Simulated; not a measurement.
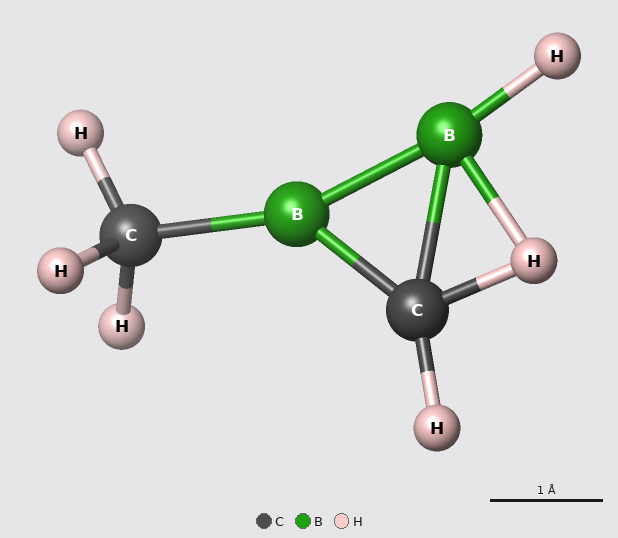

The picture shows a molecular structure as a ball-and-stick model. Every bond is drawn as one stick, whatever its order.

The computed structure is the end point of a PBE-D4/def2-SVP optimisation. No frequency run is at hand to confirm it as a minimum.

Q: Give the formula.

A: C2H6B2, 10 atoms: 2 carbon, 6 hydrogen and 2 boron.

Q: How many bonds of each kind are drawn?

A: 5 C–H, 3 C–B, 2 B–H, 1 B–B. Sticks follow a distance rule.

The calculation behind this (10 atoms in its input) needed 18 s of wall time on 2 threads of Arm Neoverse V1. The host was shared with other jobs. The program was a development build.
